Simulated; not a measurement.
# GeBr₃: single-point calculation

- system: GeBr₃ (P6/mmm, 8 atoms in the cell)
- method: DFT PBE, scalar-relativistic, plane waves, PAW, no spin polarisation

The structure was made by swapping elements on the sites of another compound; it need not be a known phase. It belongs to a series of runs on one base structure; here: anti-Li3N type (P6/mmm, No. 191); cell x2.

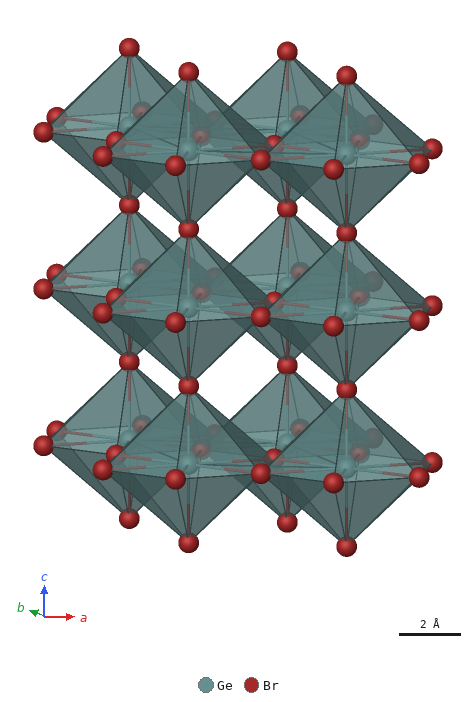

Fig. 1: The input geometry (polyhedral view of the cell of the calculation, seen slightly off an axis; polyhedra are completed across the faces of the cell).

**Input file**
```yaml
crystal:
  lattice:
    - [5.2840196123, 0.0, 0.0]
    - [-2.6420098062, 4.5760952183, 0.0]
    - [0.0, 0.0, 10.5180151504]
  atoms:
    - { symbol: Ge, position: [0.0, 0.0, 1.0] }
    - { symbol: Ge, position: [1.0, 0.0, 0.5] }
    - { symbol: Br, position: [1.0, 1.0, 0.25] }
    - { symbol: Br, position: [1.0, 1.0, 0.75] }
    - { symbol: Br, position: [0.3333333333, 0.6666666667, 0.0] }
    - { symbol: Br, position: [0.3333333333, 0.6666666667, 0.5] }
    - { symbol: Br, position: [0.6666666667, 0.3333333333, 1.0] }
    - { symbol: Br, position: [0.6666666667, 0.3333333333, 0.5] }
basis:
  ecutwfc: 420
kpoints:
  mp_grid: { grid: [6, 6, 2] }
hamiltonian:
  xc: pbe
scf:
  occupations: { method: gaussian, width: 0.1 }
output:
  forces: true
  stress: true
  eigenvalues: true
```

Launched with:
```bash
dft run input.yaml --threads 1 --pin off --max-ram 2560MiB --backend cpu --events-out ev --progress --plain --runs-dir out
```

**Log**
```
Engine: dft, aarch64-unknown-linux-gnu
Pseudopotentials: kind: paw
Pseudopotential: Ge, paw, valence charge 14, recommended cutoff 420 eV (normal), Ge.paw
Pseudopotential: Br, paw, valence charge 7, recommended cutoff 420 eV (normal), Br.paw
Functional definition: PBE
  parameter kappa = 0.804
  parameter beta = 0.06672455060314922
  exchange = pbe_x(kappa = kappa, mu = beta*pi^2/3)
  correlation = pbe_c(beta = beta)
Crystal: 8 atoms, lattice volume = 254.327 Å³
Basis set: ecut = 420 eV, 4997 PW (Γ), exchange–correlation on 72×72×144 points (8 copies of the dense FFT grid, shifted against one another)
Bands: 43, of which v1, the nominal top of the filled ones, is band 35 counted from 1 (34 counted from 0)
Symmetry: 48 space group operations
Space group: P6/mmm (ITA 191), of the structure as read, at distance tolerance 6.3e-5 Å
k-points: 14 of 72
Non-local potential: Ge, projectors of the file, l = 0: 2, l = 1: 2, l = 2: 3, l = 3: 1
Non-local potential: Br, projectors of the file, l = 0: 2, l = 1: 2, l = 2: 2
PAW form: soft (Blöchl's): semilocal exchange-correlation on the pseudo side does not see the compensation charge
PAW one-centre angular grid: Ge, 590 points (default); XC on 64 Gauss nodes
PAW one-centre angular grid: Br, 110 points (default); XC on 64 Gauss nodes
Initial density: superposition of atomic densities (neutral atoms: chi_scale 0, normalization atom), corrected by the library's trained network
Initial wavefunctions: pseudopotential atomic-orbital guess
Functional: x = pbe(κ = 0.804, μ = 0.2195149727645171), c = pbe(β = 0.06672455060314922)
SCF iter   1: F=—  HF=-25290.420917 eV  |F-HF|=—  |Δ(HF+E_count)|=         —  Δρ=3.17e-3  dr2=5.11e-2  ethr=1.77e-3  ⟨swp⟩=8.1  Hψ=2603  notcnv=0  defer=7
preconditioner: auto → LDOS  [insulator: Δε(μ)=0.131 eV  Ē_g=9.019 eV  σ=0.100 eV  W_gap=0.59  n_scr=36 (ndim 8)  ℏωp=16.5 eV  f_vac=0.126  D(μ)=7.14/eV (n_scr^D=36)  ε∞_Penn≈4.3  β→1.0]
SCF iter   2: F=—  HF=-25290.413531 eV  |F-HF|=—  |Δ(HF+E_count)|=   7.39e-3  Δρ=5.66e-4  dr2=9.91e-4  ethr=7.30e-5  ⟨swp⟩=2.2  Hψ=983  notcnv=0  defer=9
SCF iter   3: F=—  HF=-25290.413643 eV  |F-HF|=—  |Δ(HF+E_count)|=   1.13e-4  Δρ=1.47e-4  dr2=8.09e-5  ethr=1.42e-6  ⟨swp⟩=2.0  Hψ=1076  notcnv=0  defer=9
SCF iter   4: F=—  HF=-25290.413787 eV  |F-HF|=—  |Δ(HF+E_count)|=   1.43e-4  Δρ=6.32e-5  dr2=1.28e-5  ethr=1.16e-7  ⟨swp⟩=2.0  Hψ=1048  notcnv=0  defer=9
SCF iter   5: F=—  HF=-25290.413780 eV  |F-HF|=—  |Δ(HF+E_count)|=   7.15e-6  Δρ=1.41e-5  dr2=4.16e-7  ethr=1.84e-8  ⟨swp⟩=2.0  Hψ=1019  notcnv=0  defer=9
SCF iter   6: F=-25290.413780 eV  HF=-25290.413780 eV  |F-HF|=9.15e-9  |Δ(HF+E_count)|=   6.61e-7  Δρ=4.80e-6  dr2=6.79e-8  ethr=1.43e-10  ⟨swp⟩=12.9  Hψ=3124  notcnv=0
SCF 1 converged in 6 iterations: F = -25290.413780 eV  dr2 = 6.79e-8
  greatest PAW one-centre occupation: 0.998 electrons in one spin orbital (limit 2), on the Ge atom at site 1 (counted from 0), in its partial waves of l = 2
SCF converged after 6 iterations
Free energy (F): -25290.413780 eV
Harris-Foulkes:  -25290.413780 eV  (|F-HF|=9.15e-9)
Internal energy: -25290.379135 eV  (E = F + TS)
E sigma→0 (E₀):  -25290.396458 eV
Entropy (-TS):   -0.034645 eV (-4.331 meV/atom)
Fermi energy:    2.633450 eV
--- Per-component energies (eV) ---
  E_band       = -581.707764
  E_kinetic    = 1008.085717
  E_local      = -7584.440358  (includes V_loc(G=0)·N_el)
  E_nonlocal   = 1247.695185
  E_hartree    = 3080.384429
  E_xc         = -1728.882096
  E_vxc        = -738.347317  (∫ρ·V_xc dr)
  E_paw        = -17509.438562  (= ΣΔE_a)
  E_vpaw       = -675.472951  (= ΣTr[D̂ρ^β])
  E_aug_tail   = 0.000547  (compensation charges beyond the density's cutoff)
  E_ewald      = -3803.783997
  E_smearing   = -0.034645  (= −TS)
  E_closure    = 0.000000  (closes the sum)
  Σ components = -25290.413780   (vs F -25290.413780, Δ=0.00e0)
--- Forces (eV/Å), atoms counted from 1 ---
  atom   1  Ge     0.00000000     0.00000000     0.00000000
  atom   2  Ge     0.00000000     0.00000000     0.00000000
  atom   3  Br     0.00000000     0.00000000     0.00000000
  atom   4  Br     0.00000000     0.00000000     0.00000000
  atom   5  Br     0.00000000     0.00000000    -0.00000000
  atom   6  Br     0.00000000     0.00000000    -0.00000000
  atom   7  Br    -0.00000000    -0.00000000     0.00000000
  atom   8  Br    -0.00000000     0.00000000     0.00000000
  max |Σ_I F_I| component: 1.85e-16 eV/Å
--- Stress (GPa, compression-positive) ---
       -0.046775      -0.000000       0.000000
       -0.000000      -0.046775      -0.000000
        0.000000      -0.000000      -0.605802
  P = ⅓ Tr σ = -0.2331 GPa (-2.331 kbar)
--- Band table (eV; the first three rows and the last of 14) ---
  k-point 0: bands = ["-22.2553", "-22.2553", "-22.2553", "-22.2553", "-22.2351", "-22.2328", "-22.2263", "-22.2263", "-22.2262", "-22.2262", "-12.3521", "-12.2198", "-11.4377", "-11.3388", "-10.5400", "-10.5363", "-5.0479", "-3.5592", "-2.0175", "-0.8940", "-0.8940", "-0.8754", "-0.8754", "-0.1650", "-0.1650", "0.1428", "0.3463", "0.3463", "0.8731", "1.1384", "1.1384", "1.8674", "1.8674", "1.9417", "2.0461", "2.2835", "5.2030", "6.5910", "6.5910", "6.9945", "6.9945", "8.1032", "10.0716"]
  k-point 1: bands = ["-22.2553", "-22.2553", "-22.2553", "-22.2553", "-22.2339", "-22.2339", "-22.2262", "-22.2262", "-22.2262", "-22.2262", "-12.2905", "-12.2905", "-11.3837", "-11.3837", "-10.5381", "-10.5381", "-4.5307", "-4.5307", "-0.8847", "-0.8847", "-0.8847", "-0.8847", "-0.4818", "-0.4818", "0.0304", "0.0304", "0.0304", "0.0304", "0.9963", "0.9963", "1.5618", "1.5618", "1.5618", "1.5618", "1.9932", "1.9932", "6.7568", "6.7568", "6.7568", "6.7568", "7.6996", "7.6996", "8.8901"]
  k-point 2: bands = ["-22.2554", "-22.2554", "-22.2552", "-22.2552", "-22.2350", "-22.2327", "-22.2263", "-22.2263", "-22.2262", "-22.2262", "-12.2534", "-12.1273", "-11.4344", "-11.3554", "-10.6531", "-10.6493", "-5.2298", "-3.8241", "-1.9654", "-1.3588", "-1.2549", "-0.9836", "-0.9378", "0.0783", "0.4481", "0.6258", "0.8516", "0.9548", "1.0875", "1.1194", "1.2712", "1.8293", "1.9172", "1.9297", "1.9464", "2.4262", "5.1138", "5.7721", "6.2037", "6.4049", "6.8192", "8.4660", "9.8235"]
  k-point 13: bands = ["-22.2553", "-22.2553", "-22.2553", "-22.2553", "-22.2335", "-22.2335", "-22.2263", "-22.2263", "-22.2263", "-22.2263", "-11.4752", "-11.4752", "-11.4186", "-11.4186", "-11.4186", "-11.4186", "-5.4691", "-5.4691", "-0.8419", "-0.8419", "-0.2982", "-0.2982", "-0.2982", "-0.2982", "0.6677", "0.6677", "0.6677", "0.6677", "0.7292", "0.7292", "1.6928", "1.6928", "1.6928", "1.6928", "3.0073", "3.0073", "6.1474", "6.1474", "6.1474", "6.1474", "7.2852", "7.2852", "10.7334"]
```

**Results in brief**

- outcome: converged
- space group (tolerance 0.01 Å): P6/mmm (191)
- electrons treated: 70
- free energy: −25290.4138 eV
- Fermi energy: 2.633 eV
- gap on the k-point mesh: none (metallic)
- pressure: −0.23 GPa
- largest force (length of the vector): under 0.001 eV/Å
- hardware: 1 thread of Arm Neoverse V2, 24 GiB of memory available, shared host
- wall time: 6.2 s
- peak memory: 0.48 GiB
